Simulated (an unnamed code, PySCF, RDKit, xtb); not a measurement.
# Which structure has the formula C4H7Br?, part 3 of 3

Task: start from the formula C4H7Br, draw up candidate structures, narrow them down in stages, and characterise the one that lies lowest at 400 K.

xtb, the unnamed code and PySCF; isolated molecules. Earlier steps stand in the parts before.

### 15 Electronic excitations (TD-CAM-B3LYP/def2-SVPD)

An in-house driver calls PySCF's response routines at TD-CAM-B3LYP/def2-SVPD; it has no typed input.

Standard output:

```text
coarse grid: 45360 points
cycle   1  E = -2730.3659512088  dE = -7.274e-01  |g| = 2.996e-01  |ddm| = 5.124e+00
cycle   2  E = -2730.3695326368  dE = -3.581e-03  |g| = 3.031e-01  |ddm| = 1.092e+00
cycle   3  E = -2730.3903948488  dE = -2.086e-02  |g| = 6.817e-02  |ddm| = 5.363e-01
cycle   4  E = -2730.3915150445  dE = -1.120e-03  |g| = 1.938e-02  |ddm| = 1.412e-01
cycle   5  E = -2730.3916107812  dE = -9.574e-05  |g| = 5.351e-03  |ddm| = 4.652e-02
cycle   6  E = -2730.3916185479  dE = -7.767e-06  |g| = 9.528e-04  |ddm| = 1.307e-02
final grid: 95512 points
cycle   7  E = -2730.3915959778  dE = -2.178e-07  |g| = 8.678e-04  |ddm| = 4.968e-03
cycle   8  E = -2730.3915958578  dE =  1.200e-07  |g| = 1.187e-03  |ddm| = 3.335e-03
cycle   9  E = -2730.3915962003  dE = -3.425e-07  |g| = 8.806e-05  |ddm| = 1.835e-03
cycle  10  E = -2730.3915962029  dE = -2.565e-09  |g| = 5.275e-05  |ddm| = 2.694e-04
cycle  11  E = -2730.3915962039  dE = -1.005e-09  |g| = 1.109e-05  |ddm| = 1.725e-04
cycle  12  E = -2730.3915962039  dE = -4.320e-11  |g| = 2.404e-06  |ddm| = 2.878e-05
converged SCF energy = -2730.3915962039

Static polarisability (au): isotropic 74.449, principal 54.787 76.719 91.841

Singlet excitations
state   eV       nm        f      main configurations
  1   5.4063    229.3   0.00003   H->L 0.84
  2   6.3739    194.5   0.00471   H-1->L 0.84
  3   6.6065    187.7   0.33653   H->L+1 0.95
  4   6.7360    184.1   0.00586   H->L+2 0.83
  5   7.1579    173.2   0.00041   H-1->L+1 0.95
  6   7.2374    171.3   0.01312   H-2->L 0.69, H->L+4 0.15
  7   7.5003    165.3   0.01140   H->L+3 0.75, H->L+4 0.09
  8   7.6531    162.0   0.02018   H->L+4 0.60, H->L+3 0.18

Triplet excitations (Tamm-Dancoff, eV): 4.0627 4.9373 5.7114
```

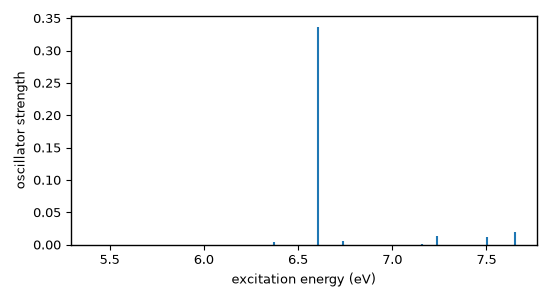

Vertical excitations as sticks.

The roots found:

```
excited state  energy (eV)  strength
            1        5.406    0.0000
            2        6.374    0.0047
            3        6.606    0.3365
            4        6.736    0.0059
            5        7.158    0.0004
            6        7.237    0.0131
            7        7.500    0.0114
            8        7.653    0.0202
```

### 16 NMR shieldings (GIAO PBE0/pcSseg-1)

An in-house driver calls PySCF's response routines at GIAO PBE0/pcSseg-1; it has no typed input.

Standard output:

```text
coarse grid: 45360 points
cycle   1  E = -2729.9574929248  dE = -9.272e-01  |g| = 7.400e-01  |ddm| = 3.129e+00
cycle   2  E = -2729.9498965596  dE =  7.596e-03  |g| = 5.028e-01  |ddm| = 5.454e-01
cycle   3  E = -2729.9779971358  dE = -2.810e-02  |g| = 2.326e-01  |ddm| = 4.805e-01
cycle   4  E = -2729.9909032677  dE = -1.291e-02  |g| = 6.627e-02  |ddm| = 2.295e-01
cycle   5  E = -2729.9918628697  dE = -9.596e-04  |g| = 1.149e-02  |ddm| = 5.711e-02
cycle   6  E = -2729.9918996568  dE = -3.679e-05  |g| = 2.986e-03  |ddm| = 1.667e-02
cycle   7  E = -2729.9919020797  dE = -2.423e-06  |g| = 9.063e-04  |ddm| = 4.166e-03
final grid: 95512 points
cycle   8  E = -2729.9918983247  dE =  7.434e-08  |g| = 1.080e-03  |ddm| = 1.964e-03
cycle   9  E = -2729.9918981204  dE =  2.043e-07  |g| = 1.396e-03  |ddm| = 2.236e-03
cycle  10  E = -2729.9918986041  dE = -4.838e-07  |g| = 1.008e-04  |ddm| = 1.370e-03
cycle  11  E = -2729.9918986071  dE = -2.935e-09  |g| = 1.157e-05  |ddm| = 1.178e-04
cycle  12  E = -2729.9918986071  dE = -2.638e-11  |g| = 5.696e-06  |ddm| = 1.320e-05
converged SCF energy = -2729.9918986071

GIAO shielding tensors (ppm)
atom      isotropic    diamagn.    paramagn.     s11        s22        s33       span
  0 C      163.191     245.580     -82.389    150.493    157.592    181.487     30.994
  1 C       49.199     254.705    -205.506    -59.509     71.217    135.890    195.399
  2 C       35.120     255.692    -220.572    -56.650     73.549     88.462    145.113
  3 C      151.477     246.298     -94.821    128.399    140.690    185.342     56.943
  4 Br    2052.506    3123.139   -1070.633   1458.112   1876.269   2823.136   1365.024
  5 H       28.668      28.761      -0.093     23.235     30.465     32.304      9.069
  6 H       29.282      27.502       1.780     25.297     26.460     36.090     10.793
  7 H       29.281      26.250       3.031     25.299     26.457     36.088     10.789
  8 H       25.221      32.446      -7.225     22.627     24.288     28.748      6.121
  9 H       28.772      27.691       1.080     24.603     27.376     34.335      9.732
 10 H       29.051      29.832      -0.781     24.780     27.262     35.110     10.331
 11 H       28.770      28.664       0.107     24.604     27.373     34.334      9.730
```

Isotropic shieldings, averaged over atoms that the bond graph makes equivalent (absolute, not shifts; non-relativistic, which misses 10 ppm and more beside bromine and heavier atoms):

```
        atoms  shielding (ppm)
           C1            163.2
           C2             49.2
           C3             35.1
           C4            151.5
          Br5           2052.5
   H6, H7, H8            29.08
           H9            25.22
H10, H11, H12            28.86
```

### 17 The cation at the same geometry (PBE0/def2-SVPD)

File input.yaml:

```yaml
crystal:
  periodic: [false, false, false]
  atoms:
    - {symbol: C, position_ang: [-0.757294, -1.913579, -1.536578]}
    - {symbol: C, position_ang: [-0.725373, -0.573285, -0.857520]}
    - {symbol: C, position_ang: [-0.536489, -0.288164, 0.446267]}
    - {symbol: C, position_ang: [-0.515523, 1.082714, 1.066658]}
    - {symbol: Br, position_ang: [-0.252512, -1.712847, 1.747662]}
    - {symbol: H, position_ang: [-0.596183, -2.740903, -0.821570]}
    - {symbol: H, position_ang: [0.022729, -1.974366, -2.326031]}
    - {symbol: H, position_ang: [-1.731922, -2.074402, -2.046149]}
    - {symbol: H, position_ang: [-0.876508, 0.309191, -1.505712]}
    - {symbol: H, position_ang: [-1.303098, 1.184591, 1.841770]}
    - {symbol: H, position_ang: [-0.680981, 1.856237, 0.290300]}
    - {symbol: H, position_ang: [0.455646, 1.282864, 1.564915]}
basis:
  gaussian: {orbitals: def2-SVPD}
total_charge: 1
magnetization: {spin_polarized: true, initial_magnetization: 1}
hamiltonian: {xc: pbe0}
```

Started as:

```sh
$ dft run input.yaml --threads 2 --pin off --max-ram 4350MiB --events-out events.jsonl --progress --plain --runs-dir runs
```

Standard output, cut to the lines that bear on the results:

```text
Warning: RAYON_NUM_THREADS=2 ignored (pool sized by the plan → 2); use --threads N
[... 2 set-up lines as earlier in the session ...]
[...]
1601 factors; their error is unknown
[...]
mean field -74274.76465562 eV, -2729.5472558503 hartree, gradient 7.6e-5 eV, S^2 0.754047; 2 other end points of the search recorded, 0 dependent functions left out
reference -74274.76470390 eV, -2729.5472576247 hartree; 33, 32 occupied and 144, 145 virtual orbitals, 1601 factors
Total energy: -74274.76470390 eV, -2729.5472576247 hartree
```

It took 20 s on 2 threads of Intel Xeon at 2.50GHz (Skylake/Cascade Lake), shared host; peak memory 0.69 GiB.

Difference from the parent: 8.93 eV.

### 18 The anion at the same geometry (PBE0/def2-SVPD)

File input.yaml:

```yaml
crystal:
  periodic: [false, false, false]
  atoms:
    - symbol: C
      position_ang: [-0.757294, -1.913579, -1.536578]
    - symbol: C
      position_ang: [-0.725373, -0.573285, -0.857520]
    - symbol: C
      position_ang: [-0.536489, -0.288164, 0.446267]
    - symbol: C
      position_ang: [-0.515523, 1.082714, 1.066658]
    - symbol: Br
      position_ang: [-0.252512, -1.712847, 1.747662]
    - symbol: H
      position_ang: [-0.596183, -2.740903, -0.821570]
    - symbol: H
      position_ang: [0.022729, -1.974366, -2.326031]
    - symbol: H
      position_ang: [-1.731922, -2.074402, -2.046149]
    - symbol: H
      position_ang: [-0.876508, 0.309191, -1.505712]
    - symbol: H
      position_ang: [-1.303098, 1.184591, 1.841770]
    - symbol: H
      position_ang: [-0.680981, 1.856237, 0.290300]
    - symbol: H
      position_ang: [0.455646, 1.282864, 1.564915]
basis:
  gaussian:
    orbitals: def2-SVPD
scf:
  lower_state_search: "off"
total_charge: -1
hamiltonian:
  xc: {name: PBE0}
magnetization:
  spin_polarized: true
  initial_magnetization: 1
```

Started as:

```sh
$ dft run input.yaml --threads 2 --pin off --max-ram 4350MiB --events-out events.jsonl --progress --plain --runs-dir runs
```

Standard output, cut to the lines that bear on the results:

```text
Warning: RAYON_NUM_THREADS=2 ignored (pool sized by the plan → 2); use --threads N
[... 2 set-up lines as earlier in the session ...]
[...]
1601 factors; their error is unknown
[...]
mean field -74282.48646725 eV, -2729.8310271938 hartree, gradient 2.0e-6 eV, S^2 0.753374; 0 other end points of the search recorded, 0 dependent functions left out
reference -74282.48650934 eV, -2729.8310287406 hartree; 34, 33 occupied and 143, 144 virtual orbitals, 1601 factors
Total energy: -74282.48650934 eV, -2729.8310287406 hartree
Checks for a lower state left out: stability, starts, cluster_reference, orbital_swaps, neighbouring_geometries, increment
```

It took 22 s on 2 threads of Intel Xeon at 2.50GHz (Skylake/Cascade Lake), shared host; peak memory 0.69 GiB.

Parent less the species with the added electron: -1.21 eV. The extra electron isn't bound at this geometry, so the number measures the basis, not the molecule.

### 19 The triplet at the same geometry (PBE0/def2-SVPD)

File input.yaml:

```yaml
crystal:
  periodic: [false, false, false]
  atoms:
    - {symbol: C, position_ang: [-0.757294, -1.913579, -1.536578]}
    - {symbol: C, position_ang: [-0.725373, -0.573285, -0.857520]}
    - {symbol: C, position_ang: [-0.536489, -0.288164, 0.446267]}
    - {symbol: C, position_ang: [-0.515523, 1.082714, 1.066658]}
    - {symbol: Br, position_ang: [-0.252512, -1.712847, 1.747662]}
    - {symbol: H, position_ang: [-0.596183, -2.740903, -0.821570]}
    - {symbol: H, position_ang: [0.022729, -1.974366, -2.326031]}
    - {symbol: H, position_ang: [-1.731922, -2.074402, -2.046149]}
    - {symbol: H, position_ang: [-0.876508, 0.309191, -1.505712]}
    - {symbol: H, position_ang: [-1.303098, 1.184591, 1.841770]}
    - {symbol: H, position_ang: [-0.680981, 1.856237, 0.290300]}
    - {symbol: H, position_ang: [0.455646, 1.282864, 1.564915]}
basis:
  gaussian:
    orbitals: def2-SVPD
hamiltonian:
  xc: pbe0
magnetization:
  spin_polarized: true
  initial_magnetization: 2
```

Started as:

```sh
$ dft run input.yaml --threads 2 --pin off --max-ram 4350MiB --events-out events.jsonl --progress --plain --runs-dir runs
```

Standard output, cut to the lines that bear on the results:

```text
Warning: RAYON_NUM_THREADS=2 ignored (pool sized by the plan → 2); use --threads N
[... 2 set-up lines as earlier in the session ...]
[...]
1601 factors; their error is unknown
[...]
mean field -74279.71142023 eV, -2729.7290460968 hartree, gradient 3.4e-5 eV, S^2 2.010339; 2 other end points of the search recorded, 0 dependent functions left out
reference -74279.71146368 eV, -2729.7290476934 hartree; 34, 32 occupied and 143, 145 virtual orbitals, 1601 factors
Total energy: -74279.71146368 eV, -2729.7290476934 hartree
```

It took 22 s on 2 threads of Intel Xeon at 2.50GHz (Skylake/Cascade Lake), shared host; peak memory 0.69 GiB.

It lies 3.98 eV above the singlet.

### 20 What came out

What follows sums up all 3 parts.

```
                                                       quantity                                                                     value
                                         lowest structure found                                                  C/C=C(/C)Br, singlet, Cs
                                                  next finalist                              CC(C)=CBr, singlet, 0.7 kcal/mol higher in G
                      share at equilibrium, among the finalists                                                                    58.1 %
                                                         funnel  65 starts, 64 minima at GFN2-xTB, 19 screening runs, 6 relaxed, 4 ranked
harmonic wavenumbers, lowest and highest (BLYP-D3(BJ)/def2-SVP)                                                         108 and 3064 cm⁻¹
                            rotational constants, same geometry                                              0.131, 0.07902, 0.05023 cm⁻¹
                                 dipole moment (PBE0/def2-SVPD)                                                                    1.88 D
                                   HOMO energy (PBE0/def2-SVPD)                                                                  -6.97 eV
                                   LUMO energy (PBE0/def2-SVPD)                                                                  -0.14 eV
                                 HOMO–LUMO gap (PBE0/def2-SVPD)                                                                   6.83 eV
                     lowest excitation (TD-CAM-B3LYP/def2-SVPD)                                                       5.41 eV (f = 0.000)
                   strongest of the states computed, same level                                                       6.61 eV (f = 0.337)
            lowest triplet excitation, same level, Tamm-Dancoff                                                                   4.06 eV
                                     vertical ionisation energy                                                                   8.93 eV
                                     vertical electron affinity                        -1.21 eV (unbound: the value depends on the basis)
                                  vertical triplet less singlet                                                                  +3.98 eV
```

What this shows: The search ends on `C/C=C(/C)Br`. Its margin of 0.7 kcal/mol is inside the likely error of CCSD(T)/def2-SVP + MP2/def2-TZVPP - MP2/def2-SVP with harmonic terms (about 1.5 kcal/mol), so the order of the first two is not settled. r2SCAN-D4/def2-SVP, BLYP-D3(BJ)/def2-SVP, HF/def2-SVP and MP2/def2-SVP already put its bonding pattern lowest among the structures in one piece; GFN2-xTB and HF/STO-3G favour the singlet BrC1CCC1 (c364a, not a finalist). 9 minima inside the window were never screened. Lowest found is not proven lowest: the search is finite, and each finalist counts with one conformer. Patterns outside the rules of the enumeration were met only by chance.
